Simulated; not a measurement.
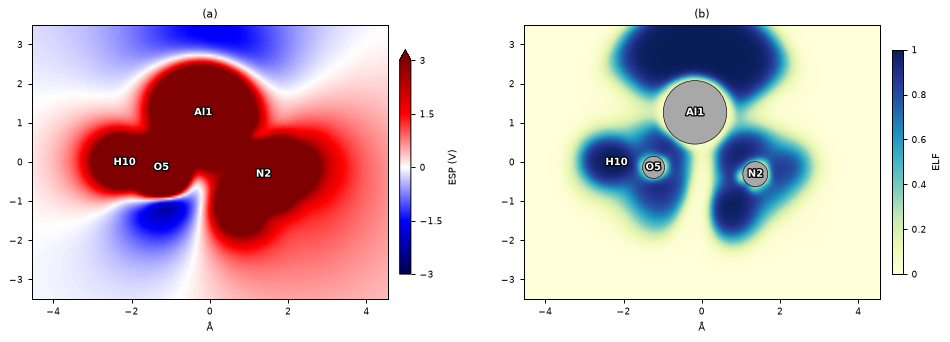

Figure 1: CH$_{6}$AlNO. (a) electrostatic potential; (b) ELF on the plane of atoms Al1, O5 and H10. Grey discs cover the atomic cores in the ELF map.

The product side of a reaction path; geometry: PBE0-D4/def2-TZVP.

Theory: RKS PBE0-D4/def2-TZVPP.

```xyz
10

Al   -1.3550   -1.1743   -0.7806
N     0.2140   -0.4359    0.5809
C     0.0797    0.9961    0.8612
H     0.3057   -0.9664    1.4399
O    -0.0928   -0.8752   -1.9684
H     1.0298   -0.6115    0.0001
H     0.0338    1.5339   -0.0862
H     0.9094    1.3935    1.4510
H    -0.8537    1.1733    1.3980
H    -0.2708   -1.0335   -2.8958
```

### Interpret the plot.

The section cuts through Al, N, O and H sites. Al–O (1.76 Å): the ELF peaks at about 0.90 in the valence shell of O, 0.6 Å from its nucleus, and is about 0.50 at the midpoint. Al–N (2.20 Å): the ELF peaks at about 0.95 in the valence shell of N, 0.7 Å from its nucleus, and is about 0.70 at the midpoint. O–H (0.96 Å): the ELF climbs to about 1 towards the hydrogen, as it does in any bond to H (an ordinary covalent bond to hydrogen). The ELF also peaks beside O5, away from the bonds: lone-pair regions. Outside the dense part of the molecule the potential is most negative (−2.1 V) near O5.

Run time: a run of the PBE0-D4/def2-TZVPP calculation behind this (10 atoms in its input) took 4.8 s of wall time on 4 threads of Intel Xeon at 2.5 GHz. Launch command: `dft run in.yaml --threads 4 --pin off --events-out ev --progress --plain --max-ram 9574MiB`. The host was shared, and the program was a development build.
